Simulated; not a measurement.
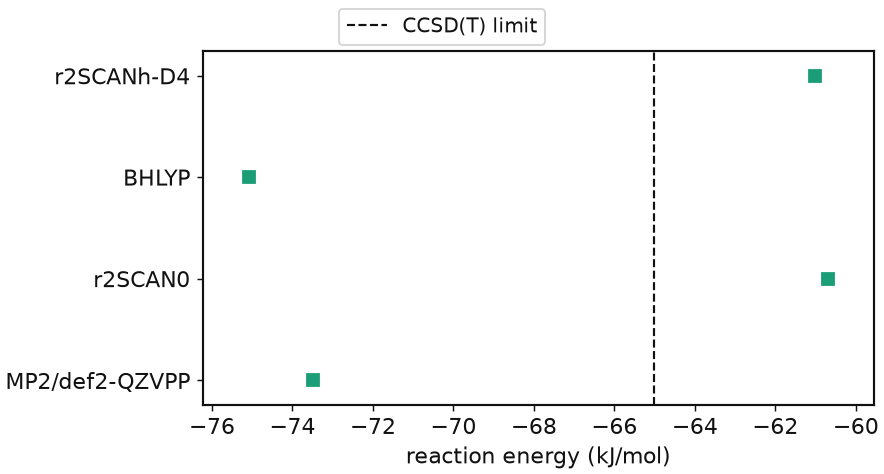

Electronic reaction energy of AlGeSiH₇ ([AlH2][SiH2][GeH3]) + CH₄O (CO) → CH₈GeOSi (CO[SiH2][GeH3]) + AlH₃ ([AlH3]) (SMILES in brackets) at several levels (functionals in def2-TZVPP unless a basis is named), isolated molecules at PBE0-D4 triple-zeta geometries, minima by their frequencies, no zero-point or thermal terms. The line is frozen-core CCSD(T) at the basis limit (MP2 extrapolated from triple and quadruple zeta, plus CCSD(T) less MP2 in a smaller set). No dispersion term is added to BHLYP and r2SCAN0. The distance of MP2/def2-QZVPP to the limit includes basis error.

Question: Which level comes closest to the line (CCSD(T) limit), and which misses most?

Answer: Closest r2SCANh-D4 (−61.0 kJ/mol), against −65.0 kJ/mol; farthest BHLYP (−75.1 kJ/mol).

Question: What do zero-point energy and temperature add?

Answer: Zero-point change −9.2 kJ/mol; at 298.15 K and 1 bar the CCSD(T) limit plus thermal terms gives an enthalpy of reaction of −74.6 and a free energy of −66.3 kJ/mol (harmonic PBE0-D4 modes, ideal gas).

Note: no scalar relativity up to krypton; outer-core shells are correlated without core-valence functions, which makes the correlated values less sure; one conformer of each flexible molecule.
